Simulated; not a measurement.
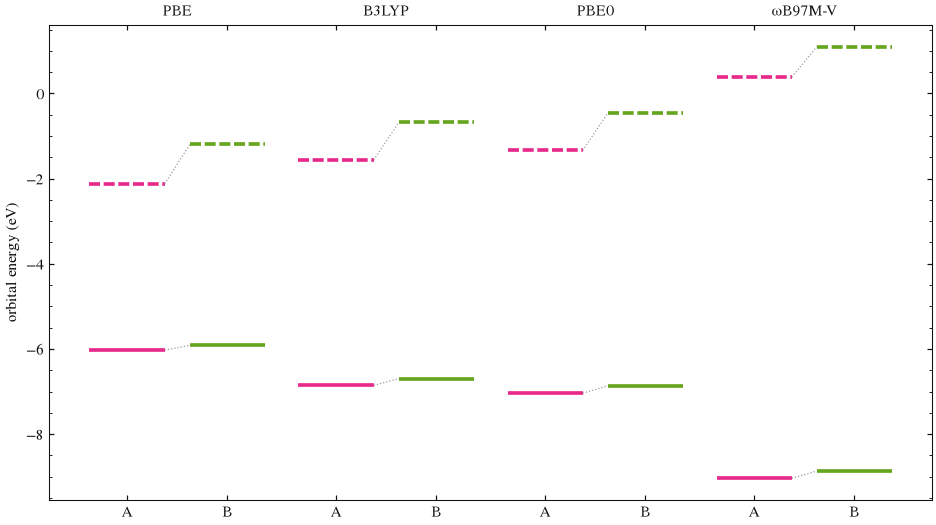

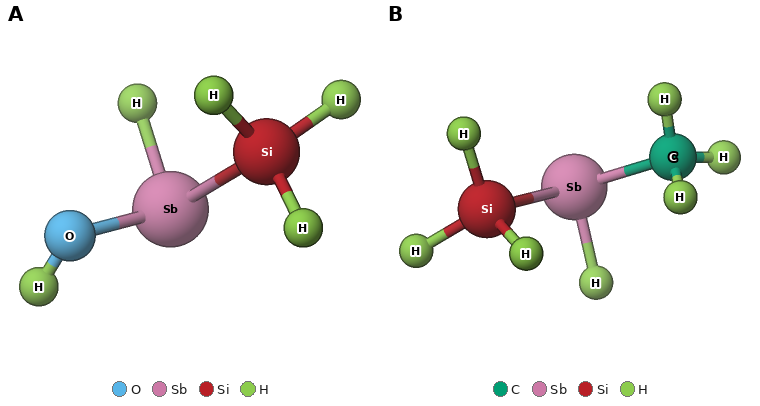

One change: A, SiSbH₅O (SMILES [OH][SbH][SiH3]), becomes B, CH₇SbSi (SMILES [CH3][SbH][SiH3]). OH on Sb is replaced by CH₃. HOMO (solid) and LUMO (dashed) computed in def2-TZVPP at PBE0-D4/def2-TZVP geometries, both minima by their frequencies, gas phase. Empty levels above zero depend strongly on the basis.

What does the change do to HOMO and LUMO?

PBE: the HOMO rises by 0.11 eV, the LUMO rises by 0.93 eV, and the separation goes from 3.90 to 4.72 eV. B3LYP: the HOMO rises by 0.16 eV, the LUMO rises by 0.89 eV, and the separation goes from 5.30 to 6.02 eV. PBE0: the HOMO rises by 0.17 eV, the LUMO rises by 0.88 eV, and the separation goes from 5.70 to 6.41 eV. ωB97M-V: the HOMO rises by 0.17 eV, the LUMO rises by 0.72 eV, and the separation goes from 9.42 to 9.97 eV.

Do the functionals agree on the effect?

They agree on the direction for both levels; the HOMO shift lies between 0.11 and 0.17 eV and the LUMO shift between 0.72 and 0.93 eV, while the separations themselves differ by up to 5.5 eV between functionals.

Note: core potentials past krypton; spin-orbit coupling is left out, and with Sb it can shift these values.
